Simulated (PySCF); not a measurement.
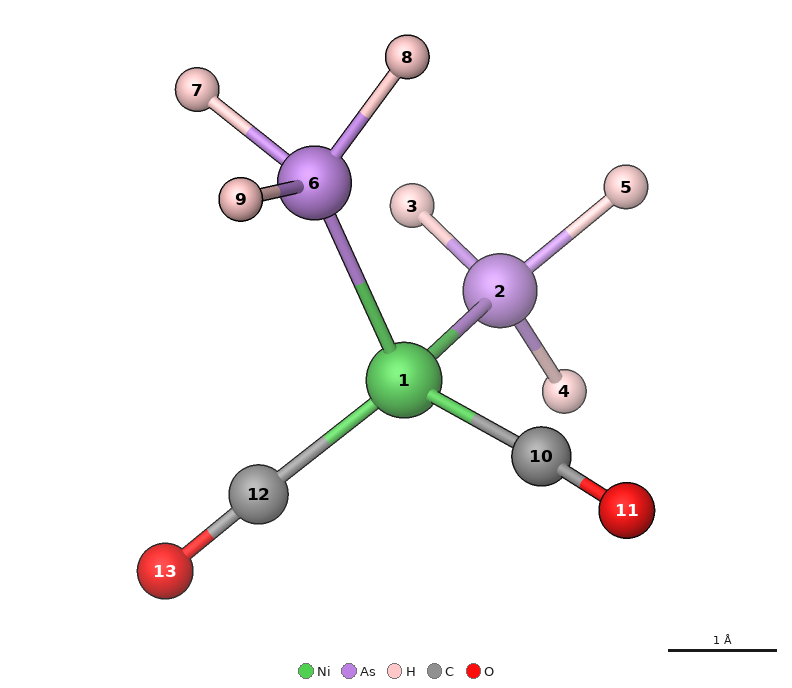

Orthographic view. Depth is shown by fading: the farther an atom, the more it takes the colour of the background. Charge 0, singlet. Computed geometry: PBE0-D3(BJ)/def2-SVP optimisation. No frequency run is at hand to confirm it as a minimum.

Write a Z-matrix (Å, degrees) in the order of the atom numbers, with these reference atoms: 2 to 1; 3 to 2, 1; 4 to 2, 3, 1; 5 to 2, 4, 3; 6 to 1, 2, 4; 7 to 6, 1, 2; 8 to 6, 7, 1; 9 to 6, 8, 7; 10 to 1, 6, 9; 11 to 10, 6, 9; 12 to 1, 10, 6; 13 to 12, 10, 11.

```
Ni 
As   1   2.290
H    2   1.521   1   122.6
H    2   1.519   3    94.8   1   131.0
H    2   1.521   4    94.8   3   -95.0
As   1   2.286   2   104.4   4  -176.8
H    6   1.521   1   122.4   2    61.1
H    6   1.521   7    94.5   1   134.3
H    6   1.518   8    94.9   7   -95.3
C    1   1.767   6   108.9   9   -63.0
O   10   1.146   6   140.0   9   -48.3
C    1   1.767  10   115.9   6  -121.9
O   12   1.146  10   145.9  11     0.6
```

The PBE0-D3(BJ)/def2-SVP geometry optimisation behind this (13 atoms in its input) took 2.4 min on one thread of AMD EPYC 9B45, with a peak memory of 1 GiB. The host was shared with other jobs, which can slow a run.
